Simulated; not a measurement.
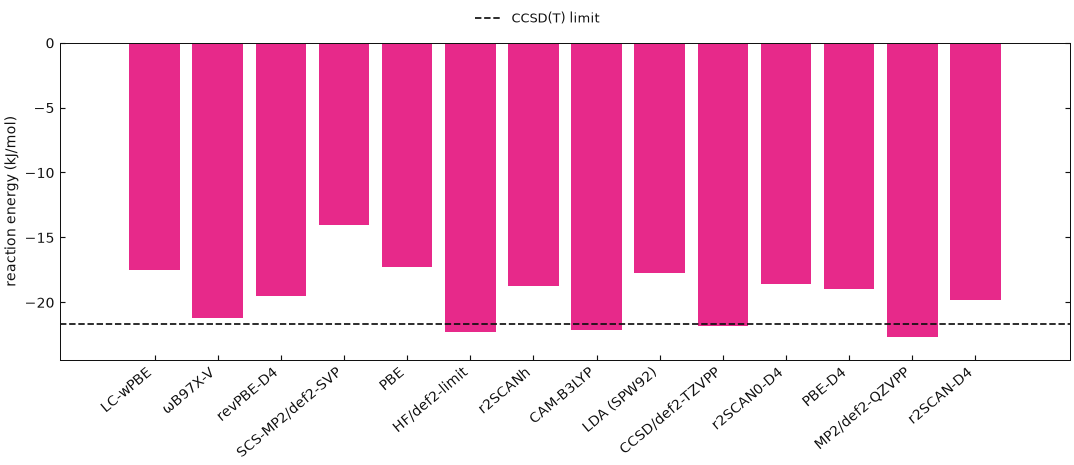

Electronic reaction energy of SiNH₃ (N[SiH]) [singlet] + CH₄O (CO) → CH₄OSi (CO[SiH]) [singlet] + NH₃ (N) (SMILES in brackets) at several levels (functionals in def2-TZVPP unless a basis is named), isolated molecules at PBE0-D4 triple-zeta geometries, minima by their frequencies, no zero-point or thermal terms. The line is frozen-core CCSD(T) at the basis limit (MP2 extrapolated from triple and quadruple zeta, plus CCSD(T) less MP2 in a smaller set). No dispersion term is added to LC-wPBE, PBE, r2SCANh and CAM-B3LYP. The distance of SCS-MP2/def2-SVP, CCSD/def2-TZVPP and MP2/def2-QZVPP to the limit includes basis error.

Which level comes closest to the line (CCSD(T) limit), and which misses most?

Closest CCSD/def2-TZVPP (−21.8 kJ/mol), against −21.7 kJ/mol; farthest SCS-MP2/def2-SVP (−14.0 kJ/mol).

Give the values.

```
           level  kJ/mol  less CCSD(T) limit
         LC-wPBE   −17.5                 4.2
         ωB97X-V   −21.2                 0.5
       revPBE-D4   −19.5                 2.2
SCS-MP2/def2-SVP   −14.0                 7.7
             PBE   −17.3                 4.4
   HF/def2-limit   −22.3                −0.6
         r2SCANh   −18.8                 3.0
       CAM-B3LYP   −22.2                −0.5
     LDA (SPW92)   −17.8                 3.9
 CCSD/def2-TZVPP   −21.8                −0.1
      r2SCAN0-D4   −18.6                 3.1
          PBE-D4   −19.0                 2.7
  MP2/def2-QZVPP   −22.7                −1.0
       r2SCAN-D4   −19.8                 1.9
   CCSD(T) limit   −21.7                 0.0
```
